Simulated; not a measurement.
## Run report: HfO3, geometry relaxation (part 1 of 2)

- system: HfO3 (P2₁/m, 8 atoms in the cell)
- method: DFT PBEsol, scalar-relativistic, plane waves, PAW, no spin polarisation

Figures and captions count atoms from 1; the log counts them from 0 in places.

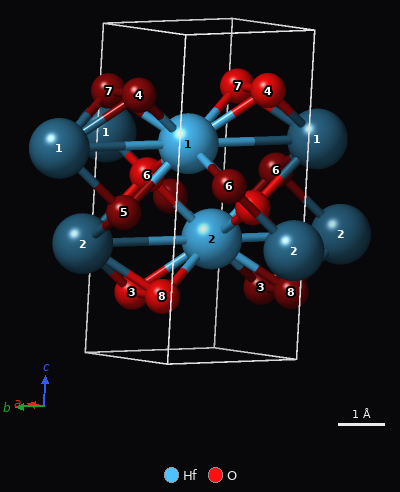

Fig. 1: The input geometry (ball-and-stick view of the cell of the calculation, seen at an oblique angle; neighbours outside the cell are drawn fainter; atoms are numbered from 1 in the order of the input). An atom can appear more than once, as a periodic image.

Input
```yaml
crystal:
  lattice:
    - [4.0230312065, 0.0, 0.0154420061]
    - [0.0, 3.2092698716, 0.0]
    - [-0.9175946093, 0.0, 7.3745259165]
  atoms:
    - { symbol: Hf, position: [0.2843785213, 0.75, 0.6559175765] }
    - { symbol: Hf, position: [0.7156214787, 0.25, 0.3440824235] }
    - { symbol: O, position: [0.8650886245, 0.75, 0.1847032355] }
    - { symbol: O, position: [0.1349113755, 0.25, 0.8152967645] }
    - { symbol: O, position: [0.240264475, 0.25, 0.455604037] }
    - { symbol: O, position: [0.759735525, 0.75, 0.544395963] }
    - { symbol: O, position: [0.5044915103, 0.25, 0.8157275598] }
    - { symbol: O, position: [0.4955084897, 0.75, 0.1842724402] }
basis:
  ecutwfc: 420
kpoints:
  mp_grid: { grid: [6, 8, 4] }
hamiltonian:
  xc: pbesol
scf:
  occupations: { method: gaussian, width: 0.02 }
output:
  forces: true
  stress: true
  eigenvalues: true
relax:
  adjacent_minimum: "off"
  f_tol: 0.005
  max_steps: 80
  cell: { stress_tol: 0.05 }
```

Hardware: 4 threads of Intel Xeon (Granite Rapids), 32 GiB of memory available, shared host.

Launch command:
```bash
dft run input.yaml --threads 4 --pin off --max-ram 12288MiB --backend cpu --events-out ev --progress --plain --runs-dir out
```

What the program printed
```
Engine: dft, x86_64-unknown-linux-gnu
Pseudopotentials: kind: paw
Pseudopotential: Hf, paw, valence charge 26, recommended cutoff 420 eV (normal), Hf.paw
Pseudopotential: O, paw, valence charge 6, recommended cutoff 420 eV (normal), O.paw
Functional definition: PBEsol
  exchange = pbesol_x
  correlation = pbesol_c
Crystal: 8 atoms, lattice volume = 95.258 Å³
Basis set: ecut = 420 eV, 1875 PW (Γ), exchange–correlation on 54×48×100 points (8 copies of the dense FFT grid, shifted against one another)
Bands: 53, of which v1, the nominal top of the filled ones, is band 44 counted from 1 (43 counted from 0)
Symmetry: 4 space group operations
Space group: P21/m (ITA 11), of the structure as read, at distance tolerance 4.6e-5 Å
k-points: 70 of 192
Non-local potential: Hf, projectors of the file, l = 0: 3, l = 1: 2, l = 2: 2, l = 3: 3
Non-local potential: O, projectors of the file, l = 0: 2, l = 1: 2, l = 2: 1
PAW form: soft (Blöchl's): semilocal exchange-correlation on the pseudo side does not see the compensation charge
PAW frozen core: Hf, regenerated for the run's functional, and the local potential with it (the file was generated under x = pbe(κ = 0.804, μ = 0.2195149727645171), c = pbe(β = 0.06672455060314922))
PAW frozen core: O, regenerated for the run's functional, and the local potential with it (the file was generated under x = pbe(κ = 0.804, μ = 0.2195149727645171), c = pbe(β = 0.06672455060314922))
PAW one-centre angular grid: Hf, 590 points (default); XC on 64 Gauss nodes
PAW one-centre angular grid: O, 110 points (default); XC on 64 Gauss nodes
Initial density: superposition of atomic densities (neutral atoms: chi_scale 0, normalization atom), corrected by the library's trained network
Initial wavefunctions: pseudopotential atomic-orbital guess
Functional: x = pbesol(κ = 0.804, μ = 0.12345679012345678), c = pbesol(β = 0.046)
SCF iter   1: F=—  HF=-34565.740087 eV  |F-HF|=—  |Δ(HF+E_count)|=         —  Δρ=2.35e-2  dr2=5.71e-1  ethr=1.77e-3  ⟨swp⟩=5.9  Hψ=12600  notcnv=0
preconditioner: auto → Resta (q_TF=auto, 2.692 Å⁻¹)  ε∞=5.0  [insulator: Δε(μ)=3.381 eV  Ē_g=17.469 eV  σ=0.020 eV  W_gap=1.00  n_scr=34 (ndim 8)  ℏωp=34.9 eV  f_vac=0.172  D(μ)=0.00/eV (n_scr^D=0)  ε∞_Penn≈5.0]
SCF iter   2: F=—  HF=-34565.610382 eV  |F-HF|=—  |Δ(HF+E_count)|=   1.30e-1  Δρ=4.34e-3  dr2=1.01e-2  ethr=6.49e-4  ⟨swp⟩=2.1  Hψ=6242  notcnv=0  defer=237
SCF iter   3: F=—  HF=-34565.609174 eV  |F-HF|=—  |Δ(HF+E_count)|=   1.21e-3  Δρ=2.21e-3  dr2=4.34e-3  ethr=1.15e-5  ⟨swp⟩=2.0  Hψ=6096  notcnv=0  defer=237
SCF iter   4: F=—  HF=-34565.609143 eV  |F-HF|=—  |Δ(HF+E_count)|=   3.19e-5  Δρ=8.83e-4  dr2=8.23e-4  ethr=4.94e-6  ⟨swp⟩=2.0  Hψ=5950  notcnv=0  defer=237
SCF iter   5: F=—  HF=-34565.608930 eV  |F-HF|=—  |Δ(HF+E_count)|=   2.13e-4  Δρ=2.95e-4  dr2=7.59e-5  ethr=9.36e-7  ⟨swp⟩=2.0  Hψ=5780  notcnv=0  defer=237
SCF iter   6: F=—  HF=-34565.608956 eV  |F-HF|=—  |Δ(HF+E_count)|=   2.61e-5  Δρ=1.45e-4  dr2=2.05e-5  ethr=8.62e-8  ⟨swp⟩=2.0  Hψ=6553  notcnv=0  defer=237
SCF iter   7: F=—  HF=-34565.608956 eV  |F-HF|=—  |Δ(HF+E_count)|=   2.82e-7  Δρ=5.10e-5  dr2=2.62e-6  ethr=2.33e-8  ⟨swp⟩=2.0  Hψ=5853  notcnv=0  defer=237
SCF iter   8: F=—  HF=-34565.608957 eV  |F-HF|=—  |Δ(HF+E_count)|=   1.18e-6  Δρ=2.94e-5  dr2=7.31e-7  ethr=2.98e-9  ⟨swp⟩=2.0  Hψ=5867  notcnv=0  defer=237
SCF iter   9: F=—  HF=-34565.608957 eV  |F-HF|=—  |Δ(HF+E_count)|=   6.83e-8  Δρ=1.84e-5  dr2=2.58e-7  ethr=8.31e-10  ⟨swp⟩=2.0  Hψ=5895  notcnv=0  defer=237
SCF iter  10: F=-34565.608957 eV  HF=-34565.608957 eV  |F-HF|=2.12e-8  |Δ(HF+E_count)|=  8.80e-10  Δρ=4.49e-6  dr2=2.50e-8  ethr=1.14e-10  ⟨swp⟩=11.0  Hψ=15061  notcnv=0
SCF 1 converged in 10 iterations: F = -34565.608957 eV  dr2 = 2.50e-8
  greatest PAW one-centre occupation: 0.999 electrons in one spin orbital (limit 2), on the Hf atom at site 1 (counted from 0), in its partial waves of l = 3
relax step   1: F+E_penalty+E_count = -34565.60895717 eV  Δ(F+E_penalty+E_count) = +0.000e0 eV  max|allowed force component| = 1.994e-2 eV/Å  Δτ_max = 0.0000 Å  P = +0.088 GPa  Ω = 95.258 Å³  (10 SCF iters, dr2 threshold 1.00e-7 eV, accepted)
Crystal: 8 atoms, lattice volume = 95.266 Å³
Basis set: ecut = 420 eV, 1879 PW (Γ), exchange–correlation on 54×48×100 points (8 copies of the dense FFT grid, shifted against one another)
Initial density: handed on by an earlier stage of this run
Initial wavefunctions: those handed on with the density
iter 1 solved again at ethr=2.51e-7 eV; its pass at ethr=3.10e-3 eV (dr2=2.21e-4 eV) is discarded
SCF iter   1: F=—  HF=-34565.609120 eV  |F-HF|=—  |Δ(HF+E_count)|=         —  Δρ=8.56e-4  dr2=2.38e-4  ethr=2.51e-7  ⟨swp⟩=3.0  Hψ=17345  notcnv=0
preconditioner: auto → Resta (q_TF=auto, 2.692 Å⁻¹)  ε∞=5.0  [insulator: Δε(μ)=3.434 eV  Ē_g=17.444 eV  σ=0.020 eV  W_gap=1.00  n_scr=34 (ndim 8)  ℏωp=34.9 eV  f_vac=0.169  D(μ)=0.00/eV (n_scr^D=0)  ε∞_Penn≈5.0]
SCF iter   2: F=—  HF=-34565.609086 eV  |F-HF|=—  |Δ(HF+E_count)|=   3.45e-5  Δρ=4.21e-4  dr2=4.41e-5  ethr=2.51e-7  ⟨swp⟩=2.0  Hψ=4742  notcnv=0
SCF iter   3: F=—  HF=-34565.609089 eV  |F-HF|=—  |Δ(HF+E_count)|=   3.54e-6  Δρ=1.16e-4  dr2=9.23e-6  ethr=5.01e-8  ⟨swp⟩=2.0  Hψ=6089  notcnv=0
SCF iter   4: F=—  HF=-34565.609088 eV  |F-HF|=—  |Δ(HF+E_count)|=   8.71e-7  Δρ=3.61e-5  dr2=1.25e-6  ethr=1.05e-8  ⟨swp⟩=2.0  Hψ=5960  notcnv=0
SCF iter   5: F=—  HF=-34565.609088 eV  |F-HF|=—  |Δ(HF+E_count)|=   1.51e-8  Δρ=1.71e-5  dr2=2.98e-7  ethr=1.42e-9  ⟨swp⟩=2.2  Hψ=6006  notcnv=0
SCF iter   6: F=-34565.609088 eV  HF=-34565.609088 eV  |F-HF|=9.13e-9  |Δ(HF+E_count)|=   1.50e-8  Δρ=6.17e-6  dr2=4.30e-8  ethr=1.33e-10  ⟨swp⟩=5.0  Hψ=13060  notcnv=0
SCF 2 converged in 6 iterations: F = -34565.609088 eV  dr2 = 4.30e-8
relax step   2: F+E_penalty+E_count = -34565.60908843 eV  Δ(F+E_penalty+E_count) = -1.313e-4 eV  max|allowed force component| = 2.042e-2 eV/Å  Δτ_max = 0.0039 Å  P = -0.009 GPa  Ω = 95.266 Å³  energy of the carried Pulay correction = -4.770e-5 eV  (6 SCF iters, dr2 threshold 1.17e-7 eV, accepted)
Crystal: 8 atoms, lattice volume = 95.205 Å³
iter 1 solved again at ethr=3.36e-7 eV; its pass at ethr=3.10e-3 eV (dr2=2.95e-4 eV) is discarded
SCF iter   1: F=—  HF=-34565.609557 eV  |F-HF|=—  |Δ(HF+E_count)|=         —  Δρ=9.79e-4  dr2=2.83e-4  ethr=3.36e-7  ⟨swp⟩=2.1  Hψ=13584  notcnv=0
preconditioner: auto → Resta (q_TF=auto, 2.693 Å⁻¹)  ε∞=5.0  [insulator: Δε(μ)=3.435 eV  Ē_g=17.443 eV  σ=0.020 eV  W_gap=1.00  n_scr=34 (ndim 8)  ℏωp=34.9 eV  f_vac=0.167  D(μ)=0.00/eV (n_scr^D=0)  ε∞_Penn≈5.0]
SCF iter   2: F=—  HF=-34565.609489 eV  |F-HF|=—  |Δ(HF+E_count)|=   6.86e-5  Δρ=4.63e-4  dr2=5.97e-5  ethr=3.22e-7  ⟨swp⟩=2.0  Hψ=6651  notcnv=0
SCF iter   3: F=—  HF=-34565.609473 eV  |F-HF|=—  |Δ(HF+E_count)|=   1.60e-5  Δρ=8.72e-5  dr2=5.14e-6  ethr=6.79e-8  ⟨swp⟩=2.0  Hψ=6274  notcnv=0
SCF iter   4: F=—  HF=-34565.609471 eV  |F-HF|=—  |Δ(HF+E_count)|=   1.56e-6  Δρ=3.23e-5  dr2=1.09e-6  ethr=5.84e-9  ⟨swp⟩=2.0  Hψ=6049  notcnv=0
SCF iter   5: F=—  HF=-34565.609471 eV  |F-HF|=—  |Δ(HF+E_count)|=   2.88e-8  Δρ=1.28e-5  dr2=2.70e-7  ethr=1.24e-9  ⟨swp⟩=2.0  Hψ=5748  notcnv=0
SCF iter   6: F=—  HF=-34565.609471 eV  |F-HF|=—  |Δ(HF+E_count)|=   1.71e-8  Δρ=5.63e-6  dr2=4.96e-8  ethr=3.07e-10  ⟨swp⟩=2.0  Hψ=5810  notcnv=0
SCF iter   7: F=-34565.609471 eV  HF=-34565.609471 eV  |F-HF|=1.82e-9  |Δ(HF+E_count)|=   3.16e-8  Δρ=2.78e-6  dr2=7.70e-9  ethr=2.96e-11  ⟨swp⟩=4.4  Hψ=13100  notcnv=0
SCF 3 converged in 7 iterations: F = -34565.609471 eV  dr2 = 7.70e-9
relax step   3: F+E_penalty+E_count = -34565.60947121 eV  Δ(F+E_penalty+E_count) = -3.828e-4 eV  max|allowed force component| = 7.200e-3 eV/Å  Δτ_max = 0.0026 Å  P = -0.033 GPa  Ω = 95.205 Å³  energy of the carried Pulay correction = +3.038e-4 eV  (7 SCF iters, dr2 threshold 2.61e-8 eV, accepted)
Crystal: 8 atoms, lattice volume = 95.206 Å³
iter 1 solved again at ethr=2.03e-8 eV; its pass at ethr=3.10e-3 eV (dr2=1.78e-5 eV) is discarded
SCF iter   1: F=—  HF=-34565.609473 eV  |F-HF|=—  |Δ(HF+E_count)|=         —  Δρ=2.81e-4  dr2=1.77e-5  ethr=2.03e-8  ⟨swp⟩=2.0  Hψ=13818  notcnv=0
preconditioner: auto → Resta (q_TF=auto, 2.693 Å⁻¹)  ε∞=5.0  [insulator: Δε(μ)=3.442 eV  Ē_g=17.445 eV  σ=0.020 eV  W_gap=1.00  n_scr=34 (ndim 8)  ℏωp=34.9 eV  f_vac=0.168  D(μ)=0.00/eV (n_scr^D=0)  ε∞_Penn≈5.0]
SCF iter   2: F=—  HF=-34565.609462 eV  |F-HF|=—  |Δ(HF+E_count)|=   1.12e-5  Δρ=1.34e-4  dr2=3.66e-6  ethr=2.01e-8  ⟨swp⟩=2.0  Hψ=5953  notcnv=0
SCF iter   3: F=—  HF=-34565.609467 eV  |F-HF|=—  |Δ(HF+E_count)|=   4.33e-6  Δρ=5.20e-5  dr2=7.41e-7  ethr=4.16e-9  ⟨swp⟩=2.0  Hψ=5503  notcnv=0
SCF iter   4: F=—  HF=-34565.609467 eV  |F-HF|=—  |Δ(HF+E_count)|=   5.38e-8  Δρ=1.01e-5  dr2=4.76e-8  ethr=8.42e-10  ⟨swp⟩=2.0  Hψ=5943  notcnv=0
SCF iter   5: F=—  HF=-34565.609467 eV  |F-HF|=—  |Δ(HF+E_count)|=   1.38e-9  Δρ=3.08e-6  dr2=7.20e-9  ethr=7.56e-12  ⟨swp⟩=5.0  Hψ=14232  notcnv=0
SCF iter   6: F=-34565.609467 eV  HF=-34565.609467 eV  |F-HF|=4.80e-10  |Δ(HF+E_count)|=   1.85e-9  Δρ=9.26e-7  dr2=7.47e-10  ethr=7.56e-12  ⟨swp⟩=4.0  Hψ=11930  notcnv=0
SCF 4 converged in 6 iterations: F = -34565.609467 eV  dr2 = 7.47e-10
relax step   4: F+E_penalty+E_count = -34565.60946655 eV  Δ(F+E_penalty+E_count) = +4.661e-6 eV  max|allowed force component| = 9.606e-3 eV/Å  Δτ_max = 0.0008 Å  P = -0.010 GPa  Ω = 95.206 Å³  energy of the carried Pulay correction = +2.994e-4 eV  (6 SCF iters, dr2 threshold 6.66e-9 eV, rejected (line search))
Crystal: 8 atoms, lattice volume = 95.196 Å³
iter 1 solved again at ethr=1.42e-8 eV; its pass at ethr=3.10e-3 eV (dr2=1.25e-5 eV) is discarded
SCF iter   1: F=—  HF=-34565.609531 eV  |F-HF|=—  |Δ(HF+E_count)|=         —  Δρ=2.21e-4  dr2=1.24e-5  ethr=1.42e-8  ⟨swp⟩=2.4  Hψ=14240  notcnv=0
preconditioner: auto → Resta (q_TF=auto, 2.693 Å⁻¹)  ε∞=5.0  [insulator: Δε(μ)=3.437 eV  Ē_g=17.444 eV  σ=0.020 eV  W_gap=1.00  n_scr=34 (ndim 8)  ℏωp=34.9 eV  f_vac=0.168  D(μ)=0.00/eV (n_scr^D=0)  ε∞_Penn≈5.0]
SCF iter   2: F=—  HF=-34565.609527 eV  |F-HF|=—  |Δ(HF+E_count)|=   4.06e-6  Δρ=1.06e-4  dr2=2.22e-6  ethr=1.41e-8  ⟨swp⟩=2.0  Hψ=6230  notcnv=0
SCF iter   3: F=—  HF=-34565.609531 eV  |F-HF|=—  |Δ(HF+E_count)|=   3.71e-6  Δρ=4.50e-5  dr2=4.43e-7  ethr=2.52e-9  ⟨swp⟩=2.0  Hψ=5197  notcnv=0
SCF iter   4: F=—  HF=-34565.609531 eV  |F-HF|=—  |Δ(HF+E_count)|=   1.03e-8  Δρ=9.25e-6  dr2=4.82e-8  ethr=5.04e-10  ⟨swp⟩=2.0  Hψ=5896  notcnv=0
SCF iter   5: F=—  HF=-34565.609531 eV  |F-HF|=—  |Δ(HF+E_count)|=   4.21e-9  Δρ=2.84e-6  dr2=6.22e-9  ethr=5.47e-11  ⟨swp⟩=2.0  Hψ=5966  notcnv=0
SCF iter   6: F=—  HF=-34565.609531 eV  |F-HF|=—  |Δ(HF+E_count)|=  8.29e-10  Δρ=8.83e-7  dr2=8.46e-10  ethr=7.07e-12  ⟨swp⟩=2.0  Hψ=4868  notcnv=0
SCF iter   7: F=—  HF=-34565.609531 eV  |F-HF|=—  |Δ(HF+E_count)|=  2.33e-10  Δρ=4.20e-7  dr2=1.57e-10  ethr=1.00e-12  ⟨swp⟩=2.0  Hψ=6088  notcnv=0
SCF iter   8: F=-34565.609531 eV  HF=-34565.609531 eV  |F-HF|=7.28e-12  |Δ(HF+E_count)|=  4.37e-11  Δρ=1.22e-7  dr2=1.49e-11  ethr=1.00e-12  ⟨swp⟩=4.6  Hψ=13524  notcnv=0
SCF 5 converged in 8 iterations: F = -34565.609531 eV  dr2 = 1.49e-11
relax step   5: F+E_penalty+E_count = -34565.60953067 eV  Δ(F+E_penalty+E_count) = -5.947e-5 eV  max|allowed force component| = 9.891e-4 eV/Å  Δτ_max = 0.0002 Å  P = -0.001 GPa  Ω = 95.196 Å³  energy of the carried Pulay correction = +3.578e-4 eV  (8 SCF iters, accepted)
Initial wavefunctions: pseudopotential atomic-orbital guess (no wavefunctions were taken with the density)
iter 1 solved again at ethr=1.33e-8 eV; its pass at ethr=3.10e-3 eV (dr2=1.17e-5 eV) is discarded
SCF iter   1: F=—  HF=-34565.608885 eV  |F-HF|=—  |Δ(HF+E_count)|=         —  Δρ=3.99e-5  dr2=1.04e-7  ethr=1.33e-8  ⟨swp⟩=4.6  Hψ=26224  notcnv=0
SCF iter   2: F=—  HF=-34565.608890 eV  |F-HF|=—  |Δ(HF+E_count)|=   4.92e-6  Δρ=2.01e-5  dr2=2.68e-8  ethr=1.18e-10  ⟨swp⟩=3.0  Hψ=7280  notcnv=0
SCF iter   3: F=—  HF=-34565.608893 eV  |F-HF|=—  |Δ(HF+E_count)|=   2.64e-6  Δρ=5.07e-6  dr2=9.07e-9  ethr=3.05e-11  ⟨swp⟩=2.0  Hψ=6226  notcnv=0
SCF iter   4: F=—  HF=-34565.608893 eV  |F-HF|=—  |Δ(HF+E_count)|=   8.26e-8  Δρ=8.75e-7  dr2=1.42e-10  ethr=1.03e-11  ⟨swp⟩=2.0  Hψ=5950  notcnv=0
SCF iter   5: F=-34565.608893 eV  HF=-34565.608893 eV  |F-HF|=1.02e-10  |Δ(HF+E_count)|=   1.85e-9  Δρ=2.87e-7  dr2=2.43e-11  ethr=1.00e-12  ⟨swp⟩=5.3  Hψ=13981  notcnv=0
SCF 6 converged in 5 iterations: F = -34565.608893 eV  dr2 = 2.43e-11
relax step   6: F+E_penalty+E_count = -34565.60889306 eV  Δ(F+E_penalty+E_count) = +6.376e-4 eV  max|allowed force component| = 9.218e-4 eV/Å  Δτ_max = 0.0000 Å  P = -0.011 GPa  Ω = 95.196 Å³  stress off target by 1.65e-1 GPa  SCF on the basis re-selected at this cell (its energy is not comparable with the rows above)  (5 SCF iters)
basis re-selected at this cell: Δ(F+E_penalty+E_count) = +6.376e-4 eV, ΔP = -0.010 GPa vs the last step (what re-selecting the basis moved, of the pressure what is left beyond the Pulay correction that the steps carried, after the strain that the cell walked since its last selection, with what the two solves' SCF thresholds leave and, on support functions, any second-order correction that the steps lacked; it is no measure of the basis error at this ecutwfc). This SCF's stress stands 1.65e-1 GPa from its target on what of the cell is left free (relax.cell.stress_tol is 5.00e-2 GPa) and its largest allowed force component is 9.22e-4 eV/Å (relax.f_tol is 5.00e-3 eV/Å): not within both, so this SCF does not close the relaxation
Crystal: 8 atoms, lattice volume = 95.291 Å³
iter 1 solved again at ethr=5.10e-7 eV; its pass at ethr=3.10e-3 eV (dr2=4.49e-4 eV) is discarded
SCF iter   1: F=—  HF=-34565.608353 eV  |F-HF|=—  |Δ(HF+E_count)|=         —  Δρ=1.18e-3  dr2=4.59e-4  ethr=5.10e-7  ⟨swp⟩=2.4  Hψ=16158  notcnv=0
preconditioner: auto → Resta (q_TF=auto, 2.692 Å⁻¹)  ε∞=5.0  [insulator: Δε(μ)=3.433 eV  Ē_g=17.443 eV  σ=0.020 eV  W_gap=1.00  n_scr=34 (ndim 8)  ℏωp=34.9 eV  f_vac=0.169  D(μ)=0.00/eV (n_scr^D=0)  ε∞_Penn≈5.0]
SCF iter   2: F=—  HF=-34565.608253 eV  |F-HF|=—  |Δ(HF+E_count)|=   1.00e-4  Δρ=5.67e-4  dr2=9.30e-5  ethr=5.10e-7  ⟨swp⟩=2.0  Hψ=4755  notcnv=0
SCF iter   3: F=—  HF=-34565.608246 eV  |F-HF|=—  |Δ(HF+E_count)|=   6.70e-6  Δρ=1.19e-4  dr2=1.35e-5  ethr=1.06e-7  ⟨swp⟩=2.0  Hψ=6230  notcnv=0
SCF iter   4: F=—  HF=-34565.608243 eV  |F-HF|=—  |Δ(HF+E_count)|=   2.88e-6  Δρ=3.82e-5  dr2=1.87e-6  ethr=1.53e-8  ⟨swp⟩=2.0  Hψ=5793  notcnv=0
SCF iter   5: F=—  HF=-34565.608244 eV  |F-HF|=—  |Δ(HF+E_count)|=   6.47e-8  Δρ=1.60e-5  dr2=4.08e-7  ethr=2.13e-9  ⟨swp⟩=2.0  Hψ=5810  notcnv=0
SCF iter   6: F=—  HF=-34565.608244 eV  |F-HF|=—  |Δ(HF+E_count)|=   1.00e-8  Δρ=9.17e-6  dr2=6.88e-8  ethr=4.64e-10  ⟨swp⟩=2.0  Hψ=5890  notcnv=0
SCF iter   7: F=-34565.608244 eV  HF=-34565.608244 eV  |F-HF|=5.45e-9  |Δ(HF+E_count)|=   6.62e-8  Δρ=3.86e-6  dr2=1.17e-8  ethr=7.72e-11  ⟨swp⟩=4.8  Hψ=12740  notcnv=0
SCF 7 converged in 7 iterations: F = -34565.608244 eV  dr2 = 1.17e-8
relax step   7: F+E_penalty+E_count = -34565.60824357 eV  Δ(F+E_penalty+E_count) = +6.495e-4 eV  max|allowed force component| = 6.260e-3 eV/Å  Δτ_max = 0.0033 Å  P = +0.003 GPa  Ω = 95.291 Å³  energy of the carried Pulay correction = -7.255e-4 eV  (7 SCF iters, dr2 threshold 6.80e-8 eV, accepted)
Crystal: 8 atoms, lattice volume = 95.314 Å³
iter 1 solved again at ethr=6.84e-7 eV; its pass at ethr=3.10e-3 eV (dr2=6.02e-4 eV) is discarded
```

The PBEsol cell relaxation behind this (8 atoms in its input) took 23 s (wall time) on 4 threads of Intel Xeon 6975P-C (Granite Rapids). The machine was shared, and the program was a development build.
